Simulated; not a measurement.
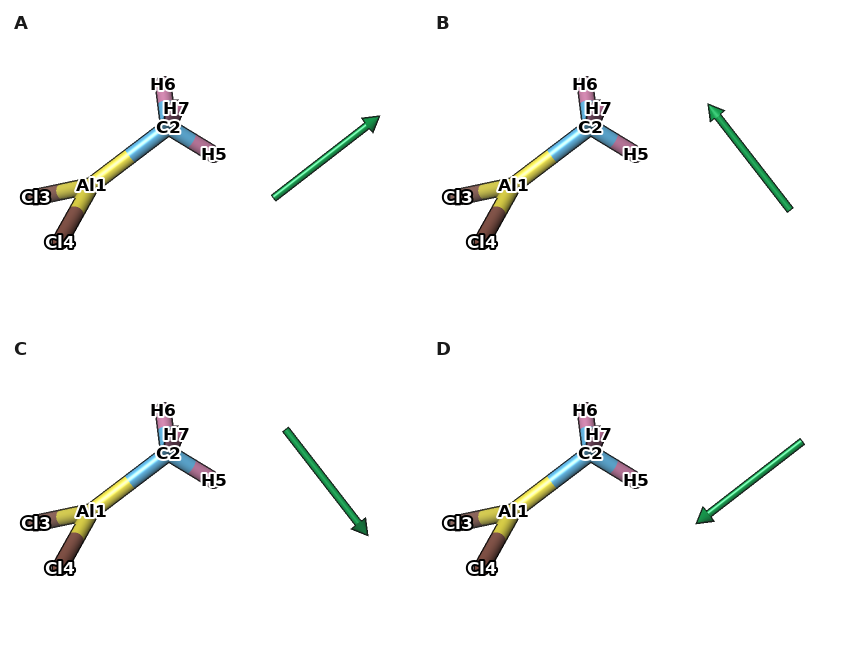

The same molecule four times, each with an arrow. Computed geometry: PBE0-D4/def2-TZVP optimisation. Properties computed with RKS PBE0-D4/def2-TZVP.

Which arrow points along the dipole moment, from the negative to the positive end?

A. The dipole moment is 2.03 D; it points from the side of Cl3, Cl4 to the side of H5, H6, H7 (the outermost atoms at the two ends).

Timing: the PBE0-D4/def2-TZVP vibrational analysis behind this took 21 s of wall time on one NVIDIA H100 GPU, with 4 threads of AMD EPYC 7R13. Shared host and GPU; development build.
